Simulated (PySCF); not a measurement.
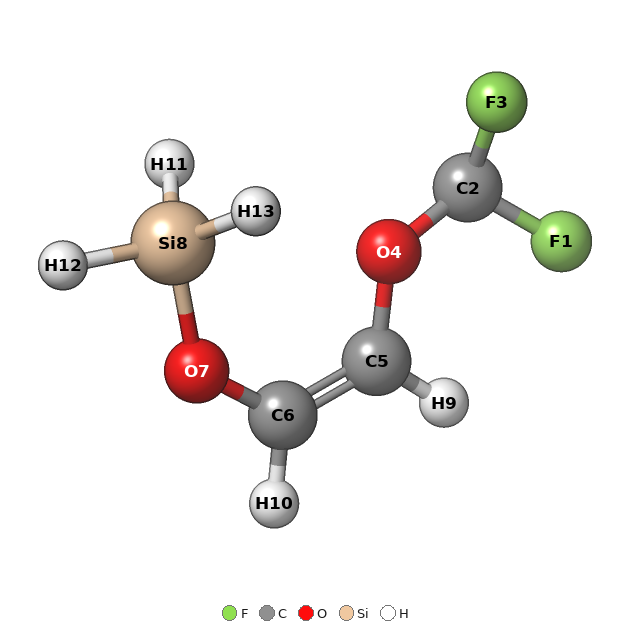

Charge 0, doublet. The computed structure is the end point of a GFN2-xTB optimisation. No frequency run is at hand to confirm it as a minimum. Level of theory: UKS B3LYP, pcH-1 on C F H O Si, non-relativistic (PySCF 2.14.0). Fermi-contact and spin-dipolar terms alone, no spin-orbit part.

### Which nucleus has the largest dipolar (anisotropic) hyperfine coupling?

19F at F1: principal values −198.1, −185.9, 384.0 MHz.

List the isotropic and dipolar parts for the nuclei with the largest dipolar parts, one of each equivalent set.

```
atom  isotope  a_iso (MHz)     dipolar part (MHz)
  F1      19F        394.7  −198.1, −185.9, 384.0
  F3      19F        372.0  −197.2, −183.8, 381.1
  C2      13C        666.2    −64.6, −64.2, 128.8
  O4      17O        −58.5      −51.6, 24.9, 26.7
  C6      13C          6.3       −6.8, −5.6, 12.5
  C5      13C         −8.9         −8.3, 2.1, 6.2
  H9       1H          2.4        −3.9, −2.8, 6.8
  O7      17O         −1.4         −4.7, 2.1, 2.6
```

The geometry is semi-empirical. Around Si such bond lengths and angles can be off by a tenth of an ångström or more and by several degrees, and values that hang on the shape move with them.

The PySCF run behind this (13 atoms in its input) took 67 s on one thread of Arm Neoverse V2, with a peak memory of 0.96 GiB. The host was shared, so the time is rough.
